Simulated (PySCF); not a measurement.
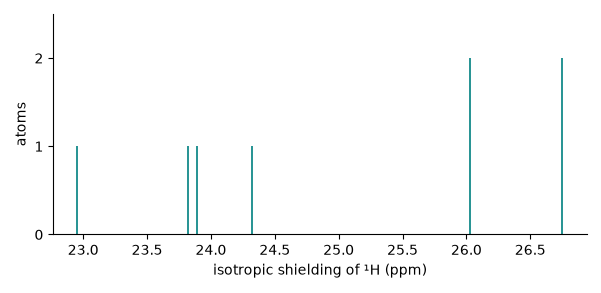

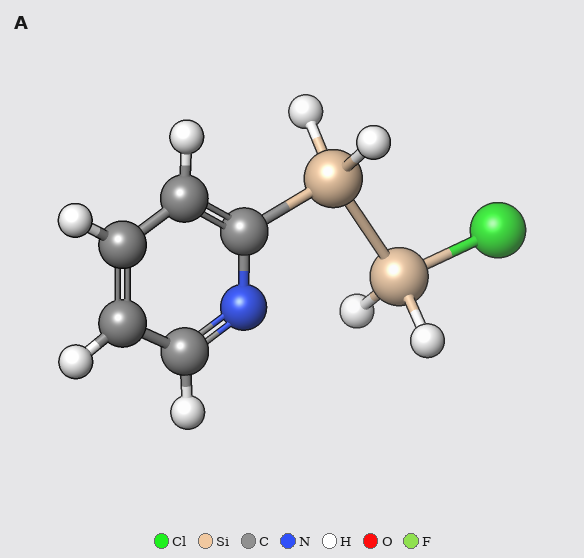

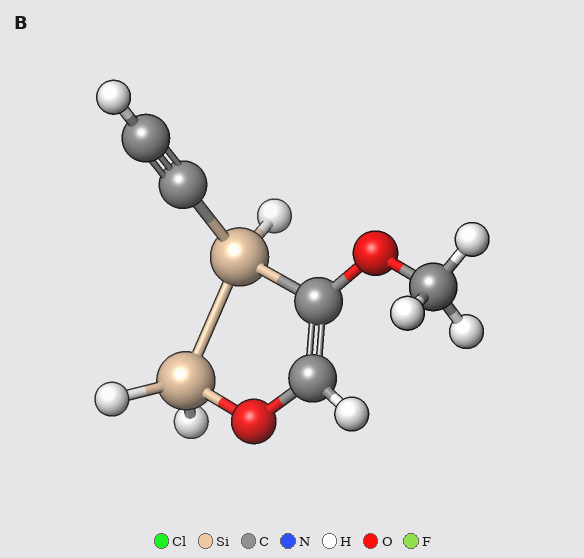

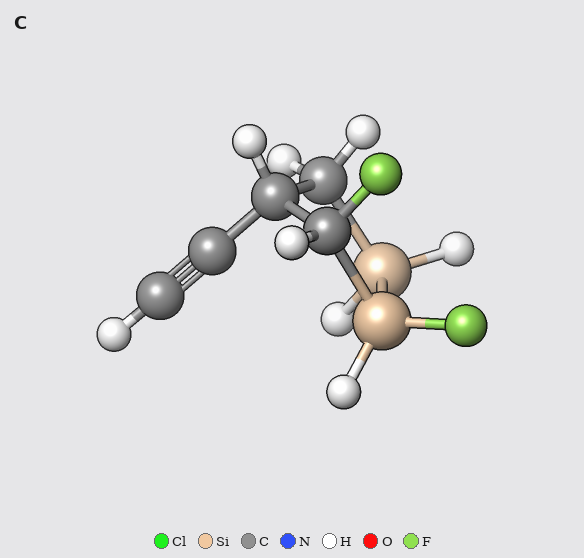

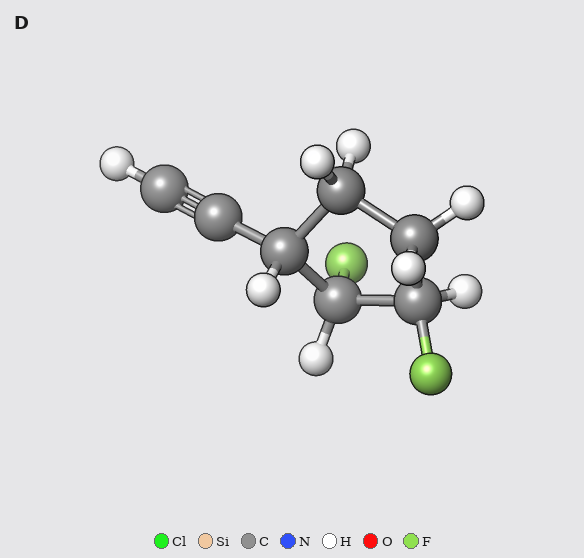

The sticks are computed shieldings of one of the molecules, for one fixed geometry (GFN2-xTB) with near-equal lines merged to their mean. Low shielding means a high chemical shift. Method: GIAO PBE0/pcSseg-1 NMR shielding, non-relativistic, gas phase (PySCF 2.14.0).

> Which molecule gives this pattern?

A, `Cl[SiH2][SiH2]c1ccccn1`. Its 8 H atoms give lines at 22.95, 23.82, 23.89, 24.32, 26.03 (2 atoms), 26.75 (2 atoms) ppm.

The geometry is semi-empirical. Around Si such bond lengths and angles can be off by a tenth of an ångström or more and by several degrees, and values that hang on the shape move with them.

Timing: 4 timed runs behind this (PBE0/pcSseg-1 NMR shielding; inputs of 17 atoms) needed 59 to 88 s of wall time each, on one thread of Arm Neoverse N1. The hosts were shared with other jobs.
